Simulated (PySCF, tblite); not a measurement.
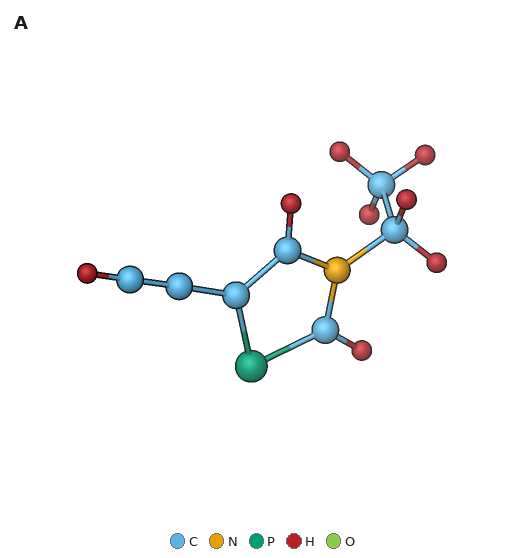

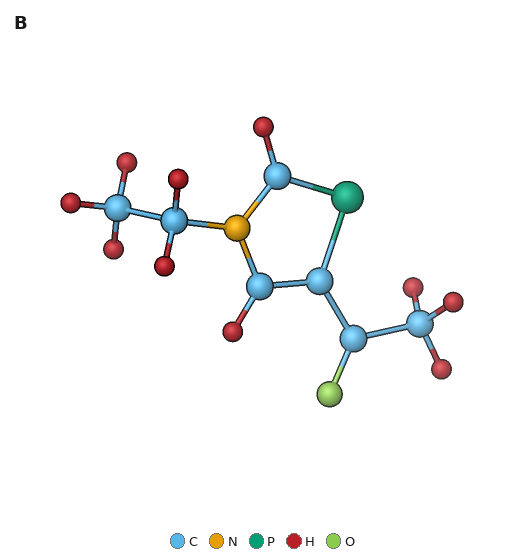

Two related species, optimised with GFN2-xTB; properties computed with PySCF 2.14.0. Both: charge 0, singlet.

Question. Identify both.

Answer. A is C7H8NP (C#Cc1cn(CC)cp1), B is C7H10NOP (CCn1cpc(C(C)=O)c1).

Compare them. With PBE0/pcSseg-1: dipole moment (D), HOMO–LUMO gap (eV), HOMO energy (Kohn–Sham orbital) (eV), shielding of N (ppm), Hirshfeld charge of N (e), IAO charge of N (e). With GFN2-xTB: mean N–C length (Å).

```json
{"quantity": "dipole moment (D)", "A": "4.61", "B": "4.71"}
{"quantity": "HOMO–LUMO gap (eV)", "A": "5.94", "B": "5.55"}
{"quantity": "HOMO energy (Kohn–Sham orbital) (eV)", "A": "−6.44", "B": "−6.72"}
{"quantity": "shielding of N (ppm)", "A": "54.5", "B": "49.4"}
{"quantity": "Hirshfeld charge of N (e)", "A": "0.01", "B": "0.02"}
{"quantity": "IAO charge of N (e)", "A": "−0.03", "B": "−0.03"}
{"quantity": "mean N–C length (Å)", "A": "1.382", "B": "1.381"}
```

Each is one conformer, and GFN2-xTB frequency runs at these geometries show minima.

The geometry is semi-empirical. Around P such bond lengths and angles can be off by a tenth of an ångström or more and by several degrees, and values that hang on the shape move with them.

Wall time of the runs with 17 to 20 atoms in the input: PBE0/pcSseg-1 NMR shielding in PySCF (2 runs), 33 to 74 s each. They ran on one thread of Arm Neoverse N1 or Arm Neoverse V2. The hosts were shared, so the times are rough.
